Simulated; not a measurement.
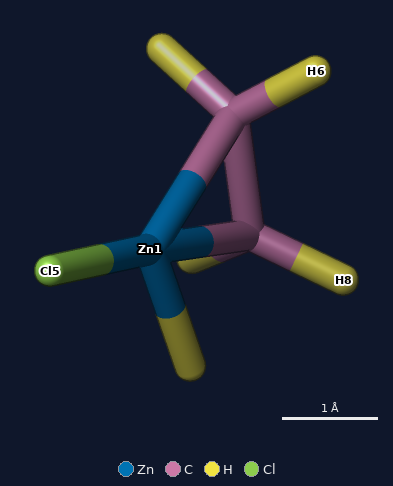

Fig. 1: The input geometry (stick view, seen at an oblique angle; atoms are numbered from 1 in the order of the input). Sticks mark near contacts. Bond lengths as drawn: Cl–Zn 2.13 Å, C–C 1.44 Å, C–H 1.09 Å, C–Zn 2.08 to 2.16 Å and H–Zn 1.71 Å.

## Molecular dynamics, with input and output: C₂H₅ClZn (part 1 of 4)

- system: C₂H₅ClZn
- method: RKS PBE-D4/def2-mTZVP

It belongs to a series of runs on one base structure; here: dynamics from the highest image of the converged band. Figures and captions count atoms from 1; the log counts them from 0 in places.

## Input
```yaml
crystal:
  periodic: [false, false, false]
  atoms:
    - { symbol: Zn, position_ang: [-0.262833, 0.798932, 0.970392] }
    - { symbol: C, position_ang: [0.871848, 0.050226, -0.598718] }
    - { symbol: C, position_ang: [-0.303956, -0.768747, -0.51719] }
    - { symbol: H, position_ang: [-1.444337, -0.399283, 0.690152] }
    - { symbol: Cl, position_ang: [-0.296052, 2.324571, 2.458493] }
    - { symbol: H, position_ang: [1.815998, -0.354912, -0.232948] }
    - { symbol: H, position_ang: [0.940914, 0.786438, -1.400462] }
    - { symbol: H, position_ang: [-0.227328, -1.777517, -0.107526] }
    - { symbol: H, position_ang: [-1.094155, -0.659809, -1.262193] }
basis:
  gaussian: { orbitals: def2-mTZVP }
hamiltonian:
  xc: pbe
  dispersion: d4
md:
  timestep: 0.5
  n_steps: 200
  ensemble: nve
  temperature: 100.0
  initial_velocities: maxwell_boltzmann
  seed: 6955
```

Launch command:
```bash
dft run input.yaml --threads 2 --pin off --max-ram 3072MiB --backend cpu --events-out ev --progress --plain --runs-dir out
```

## The program's output
```
Engine: dft, x86_64-unknown-linux-gnu
Functional definition: PBE
  parameter kappa = 0.804
  parameter beta = 0.06672455060314922
  exchange = pbe_x(kappa = kappa, mu = beta*pi^2/3)
  correlation = pbe_c(beta = beta)
1195 factors; their error is unknown
mean field evaluation 1: about -63060.2218 eV, gradient 1.2e2 eV
mean field evaluation 2: about -62956.8017 eV, gradient 2.6e2 eV
mean field evaluation 4: about -63080.9699 eV, gradient 2.4e1 eV
mean field evaluation 8: about -63082.5652 eV, gradient 3.3e-1 eV
mean field evaluation 16: about -63082.5206 eV, gradient 3.1e-4 eV
mean field -63082.52058150 eV, -2318.2398725019 hartree, gradient 2.7e-5 eV, S^2 0.000000; 0 other end points of the search recorded, 0 dependent functions left out
the calculation of the forces begins
reference -63082.52062081 eV, -2318.2398739466 hartree; 32, 32 occupied and 76, 76 virtual orbitals, 1195 factors
md step     0: t =     0.00 fs  T =   100.0 K  F+E_penalty+E_count = -63082.69083950 eV  E_kin = 0.090482 eV  conserved = -63082.60035750 eV  (30 SCF iters)
these checks for a lower state are left out or cut short: starts, cluster_reference, orbital_swaps, neighbouring_geometries, increment
1195 factors; their error is unknown
mean field -63082.51891919 eV, -2318.2398114133 hartree, gradient 1.6e-5 eV, S^2 0.000000; 0 other end points of the search recorded, 0 dependent functions left out
the calculation of the forces begins
reference -63082.51895847 eV, -2318.2398128568 hartree; 32, 32 occupied and 76, 76 virtual orbitals, 1195 factors
md step     1: t =     0.50 fs  T =    98.2 K  F+E_penalty+E_count = -63082.68920213 eV  E_kin = 0.088863 eV  conserved = -63082.60033951 eV  (34 SCF iters)
[... from here on the SCF iterations and repeated set-up lines of each step are left out, up to the last step ...]
md step     2: t =     1.00 fs  T =    93.3 K  F+E_penalty+E_count = -63082.68467273 eV  E_kin = 0.084396 eV  conserved = -63082.60027703 eV  (34 SCF iters)
md step     3: t =     1.50 fs  T =    86.3 K  F+E_penalty+E_count = -63082.67824890 eV  E_kin = 0.078060 eV  conserved = -63082.60018878 eV  (34 SCF iters)
md step     4: t =     2.00 fs  T =    78.7 K  F+E_penalty+E_count = -63082.67131862 eV  E_kin = 0.071213 eV  conserved = -63082.60010537 eV  (34 SCF iters)
md step     5: t =     2.50 fs  T =    72.0 K  F+E_penalty+E_count = -63082.66518631 eV  E_kin = 0.065129 eV  conserved = -63082.60005683 eV  (34 SCF iters)
md step     6: t =     3.00 fs  T =    66.9 K  F+E_penalty+E_count = -63082.66061407 eV  E_kin = 0.060556 eV  conserved = -63082.60005780 eV  (34 SCF iters)
md step     7: t =     3.50 fs  T =    63.5 K  F+E_penalty+E_count = -63082.65759645 eV  E_kin = 0.057496 eV  conserved = -63082.60010056 eV  (33 SCF iters)
md step     8: t =     4.00 fs  T =    61.1 K  F+E_penalty+E_count = -63082.65547669 eV  E_kin = 0.055317 eV  conserved = -63082.60015971 eV  (34 SCF iters)
md step     9: t =     4.50 fs  T =    58.7 K  F+E_penalty+E_count = -63082.65333426 eV  E_kin = 0.053129 eV  conserved = -63082.60020549 eV  (34 SCF iters)
md step    10: t =     5.00 fs  T =    55.5 K  F+E_penalty+E_count = -63082.65044288 eV  E_kin = 0.050225 eV  conserved = -63082.60021745 eV  (34 SCF iters)
md step    11: t =     5.50 fs  T =    51.3 K  F+E_penalty+E_count = -63082.64659315 eV  E_kin = 0.046402 eV  conserved = -63082.60019100 eV  (34 SCF iters)
md step    12: t =     6.00 fs  T =    46.5 K  F+E_penalty+E_count = -63082.64217398 eV  E_kin = 0.042038 eV  conserved = -63082.60013603 eV  (34 SCF iters)
md step    13: t =     6.50 fs  T =    41.9 K  F+E_penalty+E_count = -63082.63802729 eV  E_kin = 0.037957 eV  conserved = -63082.60007077 eV  (34 SCF iters)
md step    14: t =     7.00 fs  T =    38.8 K  F+E_penalty+E_count = -63082.63516655 eV  E_kin = 0.035152 eV  conserved = -63082.60001490 eV  (34 SCF iters)
md step    15: t =     7.50 fs  T =    38.1 K  F+E_penalty+E_count = -63082.63446603 eV  E_kin = 0.034482 eV  conserved = -63082.59998425 eV  (34 SCF iters)
md step    16: t =     8.00 fs  T =    40.3 K  F+E_penalty+E_count = -63082.63640700 eV  E_kin = 0.036419 eV  conserved = -63082.59998779 eV  (34 SCF iters)
md step    17: t =     8.50 fs  T =    45.2 K  F+E_penalty+E_count = -63082.64093290 eV  E_kin = 0.040907 eV  conserved = -63082.60002611 eV  (52 SCF iters)
md step    18: t =     9.00 fs  T =    52.3 K  F+E_penalty+E_count = -63082.64743817 eV  E_kin = 0.047347 eV  conserved = -63082.60009162 eV  (34 SCF iters)
md step    19: t =     9.50 fs  T =    60.5 K  F+E_penalty+E_count = -63082.65489088 eV  E_kin = 0.054721 eV  conserved = -63082.60016952 eV  (34 SCF iters)
md step    20: t =    10.00 fs  T =    68.3 K  F+E_penalty+E_count = -63082.66207044 eV  E_kin = 0.061830 eV  conserved = -63082.60024036 eV  (34 SCF iters)
md step    21: t =    10.50 fs  T =    74.7 K  F+E_penalty+E_count = -63082.66787673 eV  E_kin = 0.067592 eV  conserved = -63082.60028438 eV  (34 SCF iters)
md step    22: t =    11.00 fs  T =    78.9 K  F+E_penalty+E_count = -63082.67163826 eV  E_kin = 0.071350 eV  conserved = -63082.60028782 eV  (33 SCF iters)
md step    23: t =    11.50 fs  T =    80.8 K  F+E_penalty+E_count = -63082.67332165 eV  E_kin = 0.073073 eV  conserved = -63082.60024914 eV  (33 SCF iters)
md step    24: t =    12.00 fs  T =    81.1 K  F+E_penalty+E_count = -63082.67354606 eV  E_kin = 0.073364 eV  conserved = -63082.60018254 eV  (33 SCF iters)
md step    25: t =    12.50 fs  T =    80.9 K  F+E_penalty+E_count = -63082.67335653 eV  E_kin = 0.073242 eV  conserved = -63082.60011441 eV  (33 SCF iters)
md step    26: t =    13.00 fs  T =    81.5 K  F+E_penalty+E_count = -63082.67381351 eV  E_kin = 0.073741 eV  conserved = -63082.60007282 eV  (33 SCF iters)
md step    27: t =    13.50 fs  T =    83.4 K  F+E_penalty+E_count = -63082.67556359 eV  E_kin = 0.075490 eV  conserved = -63082.60007363 eV  (33 SCF iters)
md step    28: t =    14.00 fs  T =    86.7 K  F+E_penalty+E_count = -63082.67859668 eV  E_kin = 0.078484 eV  conserved = -63082.60011258 eV  (33 SCF iters)
md step    29: t =    14.50 fs  T =    90.8 K  F+E_penalty+E_count = -63082.68231185 eV  E_kin = 0.082144 eV  conserved = -63082.60016738 eV  (33 SCF iters)
md step    30: t =    15.00 fs  T =    94.7 K  F+E_penalty+E_count = -63082.68585572 eV  E_kin = 0.085646 eV  conserved = -63082.60020961 eV  (33 SCF iters)
md step    31: t =    15.50 fs  T =    97.6 K  F+E_penalty+E_count = -63082.68855917 eV  E_kin = 0.088341 eV  conserved = -63082.60021770 eV  (33 SCF iters)
md step    32: t =    16.00 fs  T =    99.6 K  F+E_penalty+E_count = -63082.69027496 eV  E_kin = 0.090090 eV  conserved = -63082.60018460 eV  (33 SCF iters)
md step    33: t =    16.50 fs  T =   101.0 K  F+E_penalty+E_count = -63082.69149739 eV  E_kin = 0.091380 eV  conserved = -63082.60011720 eV  (33 SCF iters)
md step    34: t =    17.00 fs  T =   103.0 K  F+E_penalty+E_count = -63082.69326300 eV  E_kin = 0.093231 eV  conserved = -63082.60003161 eV  (32 SCF iters)
md step    35: t =    17.50 fs  T =   107.2 K  F+E_penalty+E_count = -63082.69690748 eV  E_kin = 0.096962 eV  conserved = -63082.59994533 eV  (32 SCF iters)
md step    36: t =    18.00 fs  T =   114.8 K  F+E_penalty+E_count = -63082.70378468 eV  E_kin = 0.103911 eV  conserved = -63082.59987358 eV  (33 SCF iters)
md step    37: t =    18.50 fs  T =   127.3 K  F+E_penalty+E_count = -63082.71502622 eV  E_kin = 0.115201 eV  conserved = -63082.59982538 eV  (33 SCF iters)
md step    38: t =    19.00 fs  T =   145.4 K  F+E_penalty+E_count = -63082.73139476 eV  E_kin = 0.131592 eV  conserved = -63082.59980287 eV  (33 SCF iters)
md step    39: t =    19.50 fs  T =   169.6 K  F+E_penalty+E_count = -63082.75324921 eV  E_kin = 0.153448 eV  conserved = -63082.59980163 eV  (33 SCF iters)
md step    40: t =    20.00 fs  T =   199.8 K  F+E_penalty+E_count = -63082.78061935 eV  E_kin = 0.180808 eV  conserved = -63082.59981179 eV  (32 SCF iters)
md step    41: t =    20.50 fs  T =   236.0 K  F+E_penalty+E_count = -63082.81337037 eV  E_kin = 0.213550 eV  conserved = -63082.59982061 eV  (32 SCF iters)
md step    42: t =    21.00 fs  T =   278.1 K  F+E_penalty+E_count = -63082.85141579 eV  E_kin = 0.251599 eV  conserved = -63082.59981689 eV  (32 SCF iters)
md step    43: t =    21.50 fs  T =   326.1 K  F+E_penalty+E_count = -63082.89490566 eV  E_kin = 0.295107 eV  conserved = -63082.59979874 eV  (32 SCF iters)
md step    44: t =    22.00 fs  T =   380.7 K  F+E_penalty+E_count = -63082.94427576 eV  E_kin = 0.344492 eV  conserved = -63082.59978335 eV  (32 SCF iters, 3 dispersion substeps)
md step    45: t =    22.50 fs  T =   442.3 K  F+E_penalty+E_count = -63083.00001081 eV  E_kin = 0.400193 eV  conserved = -63082.59981731 eV  (32 SCF iters, 3 dispersion substeps)
md step    46: t =    23.00 fs  T =   510.6 K  F+E_penalty+E_count = -63083.06199535 eV  E_kin = 0.462016 eV  conserved = -63082.59997895 eV  (32 SCF iters, 3 dispersion substeps)
md step    47: t =    23.50 fs  T =   583.6 K  F+E_penalty+E_count = -63083.12841764 eV  E_kin = 0.528048 eV  conserved = -63082.60036921 eV  (32 SCF iters, 3 dispersion substeps)
md step    48: t =    24.00 fs  T =   655.7 K  F+E_penalty+E_count = -63083.19439963 eV  E_kin = 0.593320 eV  conserved = -63082.60107993 eV  (32 SCF iters, 3 dispersion substeps)
md step    49: t =    24.50 fs  T =   717.0 K  F+E_penalty+E_count = -63083.25086607 eV  E_kin = 0.648740 eV  conserved = -63082.60212569 eV  (52 SCF iters, 3 dispersion substeps)
md step    50: t =    25.00 fs  T =   753.0 K  F+E_penalty+E_count = -63083.28468908 eV  E_kin = 0.681359 eV  conserved = -63082.60333049 eV  (32 SCF iters, 3 dispersion substeps)
md step    51: t =    25.50 fs  T =   748.8 K  F+E_penalty+E_count = -63083.28175211 eV  E_kin = 0.677556 eV  conserved = -63082.60419601 eV  (31 SCF iters, 3 dispersion substeps)
md step    52: t =    26.00 fs  T =   697.0 K  F+E_penalty+E_count = -63083.23459268 eV  E_kin = 0.630670 eV  conserved = -63082.60392316 eV  (32 SCF iters, 3 dispersion substeps)
md step    53: t =    26.50 fs  T =   609.8 K  F+E_penalty+E_count = -63083.15366456 eV  E_kin = 0.551746 eV  conserved = -63082.60191835 eV  (32 SCF iters, 3 dispersion substeps)
md step    54: t =    27.00 fs  T =   525.4 K  F+E_penalty+E_count = -63083.07424607 eV  E_kin = 0.475435 eV  conserved = -63082.59881124 eV  (33 SCF iters, 3 dispersion substeps)
md step    55: t =    27.50 fs  T =   495.6 K  F+E_penalty+E_count = -63083.04516505 eV  E_kin = 0.448400 eV  conserved = -63082.59676456 eV  (33 SCF iters, 3 dispersion substeps)
md step    56: t =    28.00 fs  T =   552.1 K  F+E_penalty+E_count = -63083.09720323 eV  E_kin = 0.499593 eV  conserved = -63082.59761000 eV  (33 SCF iters, 3 dispersion substeps)
md step    57: t =    28.50 fs  T =   681.9 K  F+E_penalty+E_count = -63083.21767696 eV  E_kin = 0.617014 eV  conserved = -63082.60066260 eV  (33 SCF iters, 3 dispersion substeps)
md step    58: t =    29.00 fs  T =   835.9 K  F+E_penalty+E_count = -63083.35995006 eV  E_kin = 0.756359 eV  conserved = -63082.60359076 eV  (32 SCF iters, 3 dispersion substeps)
md step    59: t =    29.50 fs  T =   963.4 K  F+E_penalty+E_count = -63083.47659016 eV  E_kin = 0.871679 eV  conserved = -63082.60491091 eV  (32 SCF iters, 3 dispersion substeps)
md step    60: t =    30.00 fs  T =  1036.4 K  F+E_penalty+E_count = -63083.54242709 eV  E_kin = 0.937727 eV  conserved = -63082.60469961 eV  (32 SCF iters, 3 dispersion substeps)
md step    61: t =    30.50 fs  T =  1052.1 K  F+E_penalty+E_count = -63083.55562064 eV  E_kin = 0.951916 eV  conserved = -63082.60370432 eV  (32 SCF iters, 3 dispersion substeps)
md step    62: t =    31.00 fs  T =  1022.5 K  F+E_penalty+E_count = -63083.52768890 eV  E_kin = 0.925137 eV  conserved = -63082.60255157 eV  (32 SCF iters, 3 dispersion substeps)
md step    63: t =    31.50 fs  T =   964.4 K  F+E_penalty+E_count = -63083.47413583 eV  E_kin = 0.872595 eV  conserved = -63082.60154049 eV  (32 SCF iters, 3 dispersion substeps)
md step    64: t =    32.00 fs  T =   893.8 K  F+E_penalty+E_count = -63083.40947817 eV  E_kin = 0.808738 eV  conserved = -63082.60073971 eV  (33 SCF iters, 3 dispersion substeps)
md step    65: t =    32.50 fs  T =   824.0 K  F+E_penalty+E_count = -63083.34572780 eV  E_kin = 0.745609 eV  conserved = -63082.60011843 eV  (33 SCF iters, 3 dispersion substeps)
md step    66: t =    33.00 fs  T =   765.8 K  F+E_penalty+E_count = -63083.29249815 eV  E_kin = 0.692867 eV  conserved = -63082.59963110 eV  (32 SCF iters, 3 dispersion substeps)
md step    67: t =    33.50 fs  T =   727.5 K  F+E_penalty+E_count = -63083.25747095 eV  E_kin = 0.658219 eV  conserved = -63082.59925232 eV  (33 SCF iters, 3 dispersion substeps)
md step    68: t =    34.00 fs  T =   715.8 K  F+E_penalty+E_count = -63083.24664652 eV  E_kin = 0.647661 eV  conserved = -63082.59898509 eV  (33 SCF iters, 3 dispersion substeps)
md step    69: t =    34.50 fs  T =   735.4 K  F+E_penalty+E_count = -63083.26424813 eV  E_kin = 0.665394 eV  conserved = -63082.59885371 eV  (33 SCF iters, 3 dispersion substeps)
md step    70: t =    35.00 fs  T =   788.5 K  F+E_penalty+E_count = -63083.31234587 eV  E_kin = 0.713449 eV  conserved = -63082.59889640 eV  (33 SCF iters, 3 dispersion substeps)
md step    71: t =    35.50 fs  T =   874.3 K  F+E_penalty+E_count = -63083.39028237 eV  E_kin = 0.791123 eV  conserved = -63082.59915925 eV  (33 SCF iters, 3 dispersion substeps)
md step    72: t =    36.00 fs  T =   988.3 K  F+E_penalty+E_count = -63083.49397773 eV  E_kin = 0.894277 eV  conserved = -63082.59970112 eV  (32 SCF iters, 3 dispersion substeps)
md step    73: t =    36.50 fs  T =  1121.2 K  F+E_penalty+E_count = -63083.61511979 eV  E_kin = 1.014521 eV  conserved = -63082.60059874 eV  (32 SCF iters, 3 dispersion substeps)
md step    74: t =    37.00 fs  T =  1258.0 K  F+E_penalty+E_count = -63083.74023468 eV  E_kin = 1.138305 eV  conserved = -63082.60192998 eV  (32 SCF iters, 3 dispersion substeps)
md step    75: t =    37.50 fs  T =  1377.4 K  F+E_penalty+E_count = -63083.84998579 eV  E_kin = 1.246303 eV  conserved = -63082.60368233 eV  (32 SCF iters, 3 dispersion substeps)
md step    76: t =    38.00 fs  T =  1452.9 K  F+E_penalty+E_count = -63083.92014416 eV  E_kin = 1.314604 eV  conserved = -63082.60554022 eV  (32 SCF iters, 3 dispersion substeps)
md step    77: t =    38.50 fs  T =  1459.7 K  F+E_penalty+E_count = -63083.92735346 eV  E_kin = 1.320754 eV  conserved = -63082.60659901 eV  (32 SCF iters, 3 dispersion substeps)
md step    78: t =    39.00 fs  T =  1390.1 K  F+E_penalty+E_count = -63083.86321067 eV  E_kin = 1.257766 eV  conserved = -63082.60544466 eV  (32 SCF iters, 3 dispersion substeps)
md step    79: t =    39.50 fs  T =  1273.8 K  F+E_penalty+E_count = -63083.75391044 eV  E_kin = 1.152522 eV  conserved = -63082.60138860 eV  (32 SCF iters, 3 dispersion substeps)
md step    80: t =    40.00 fs  T =  1182.3 K  F+E_penalty+E_count = -63083.66632125 eV  E_kin = 1.069757 eV  conserved = -63082.59656466 eV  (32 SCF iters, 3 dispersion substeps)
md step    81: t =    40.50 fs  T =  1191.9 K  F+E_penalty+E_count = -63083.67372838 eV  E_kin = 1.078474 eV  conserved = -63082.59525392 eV  (32 SCF iters, 3 dispersion substeps)
md step    82: t =    41.00 fs  T =  1322.5 K  F+E_penalty+E_count = -63083.79547032 eV  E_kin = 1.196643 eV  conserved = -63082.59882722 eV  (51 SCF iters, 3 dispersion substeps)
md step    83: t =    41.50 fs  T =  1519.1 K  F+E_penalty+E_count = -63083.97831027 eV  E_kin = 1.374511 eV  conserved = -63082.60379977 eV  (32 SCF iters, 3 dispersion substeps)
md step    84: t =    42.00 fs  T =  1699.6 K  F+E_penalty+E_count = -63084.14432757 eV  E_kin = 1.537803 eV  conserved = -63082.60652485 eV  (33 SCF iters, 3 dispersion substeps)
md step    85: t =    42.50 fs  T =  1810.5 K  F+E_penalty+E_count = -63084.24463801 eV  E_kin = 1.638173 eV  conserved = -63082.60646487 eV  (31 SCF iters, 3 dispersion substeps)
md step    86: t =    43.00 fs  T =  1842.0 K  F+E_penalty+E_count = -63084.27162705 eV  E_kin = 1.666721 eV  conserved = -63082.60490647 eV  (32 SCF iters, 3 dispersion substeps)
md step    87: t =    43.50 fs  T =  1812.1 K  F+E_penalty+E_count = -63084.24272737 eV  E_kin = 1.639654 eV  conserved = -63082.60307350 eV  (32 SCF iters, 3 dispersion substeps)
md step    88: t =    44.00 fs  T =  1747.1 K  F+E_penalty+E_count = -63084.18236587 eV  E_kin = 1.580812 eV  conserved = -63082.60155359 eV  (32 SCF iters, 3 dispersion substeps)
md step    89: t =    44.50 fs  T =  1670.7 K  F+E_penalty+E_count = -63084.11220715 eV  E_kin = 1.511726 eV  conserved = -63082.60048124 eV  (32 SCF iters, 3 dispersion substeps)
md step    90: t =    45.00 fs  T =  1600.8 K  F+E_penalty+E_count = -63084.04819556 eV  E_kin = 1.448394 eV  conserved = -63082.59980164 eV  (32 SCF iters, 3 dispersion substeps)
md step    91: t =    45.50 fs  T =  1548.8 K  F+E_penalty+E_count = -63084.00076296 eV  E_kin = 1.401347 eV  conserved = -63082.59941621 eV  (32 SCF iters, 3 dispersion substeps)
md step    92: t =    46.00 fs  T =  1521.6 K  F+E_penalty+E_count = -63083.97597099 eV  E_kin = 1.376735 eV  conserved = -63082.59923597 eV  (33 SCF iters, 3 dispersion substeps)
md step    93: t =    46.50 fs  T =  1522.4 K  F+E_penalty+E_count = -63083.97671202 eV  E_kin = 1.377517 eV  conserved = -63082.59919506 eV  (33 SCF iters, 3 dispersion substeps)
md step    94: t =    47.00 fs  T =  1552.2 K  F+E_penalty+E_count = -63084.00369204 eV  E_kin = 1.404434 eV  conserved = -63082.59925845 eV  (32 SCF iters, 3 dispersion substeps)
md step    95: t =    47.50 fs  T =  1609.8 K  F+E_penalty+E_count = -63084.05597855 eV  E_kin = 1.456546 eV  conserved = -63082.59943285 eV  (33 SCF iters, 3 dispersion substeps)
md step    96: t =    48.00 fs  T =  1692.2 K  F+E_penalty+E_count = -63084.13089093 eV  E_kin = 1.531116 eV  conserved = -63082.59977499 eV  (32 SCF iters, 3 dispersion substeps)
md step    97: t =    48.50 fs  T =  1793.5 K  F+E_penalty+E_count = -63084.22315063 eV  E_kin = 1.622756 eV  conserved = -63082.60039487 eV  (32 SCF iters, 3 dispersion substeps)
md step    98: t =    49.00 fs  T =  1903.1 K  F+E_penalty+E_count = -63084.32336638 eV  E_kin = 1.721927 eV  conserved = -63082.60143921 eV  (32 SCF iters, 3 dispersion substeps)
md step    99: t =    49.50 fs  T =  2003.9 K  F+E_penalty+E_count = -63084.41620070 eV  E_kin = 1.813181 eV  conserved = -63082.60301971 eV  (32 SCF iters, 3 dispersion substeps)
md step   100: t =    50.00 fs  T =  2071.5 K  F+E_penalty+E_count = -63084.47939997 eV  E_kin = 1.874374 eV  conserved = -63082.60502591 eV  (32 SCF iters, 3 dispersion substeps)
md step   101: t =    50.50 fs  T =  2077.5 K  F+E_penalty+E_count = -63084.48657139 eV  E_kin = 1.879785 eV  conserved = -63082.60678634 eV  (32 SCF iters, 3 dispersion substeps)
md step   102: t =    51.00 fs  T =  2002.1 K  F+E_penalty+E_count = -63084.41838005 eV  E_kin = 1.811545 eV  conserved = -63082.60683503 eV  (33 SCF iters, 3 dispersion substeps)
md step   103: t =    51.50 fs  T =  1857.3 K  F+E_penalty+E_count = -63084.28413871 eV  E_kin = 1.680500 eV  conserved = -63082.60363919 eV  (33 SCF iters, 3 dispersion substeps)
```

Time and hardware: the PBE-D4/def2-mTZVP dynamics run behind this (9 atoms in its input) took 4.2 min (wall time) on 2 threads of AMD EPYC 9R14 (Zen 4), with a peak memory of 0.23 GiB. The host was shared with other jobs. The program was a development build.
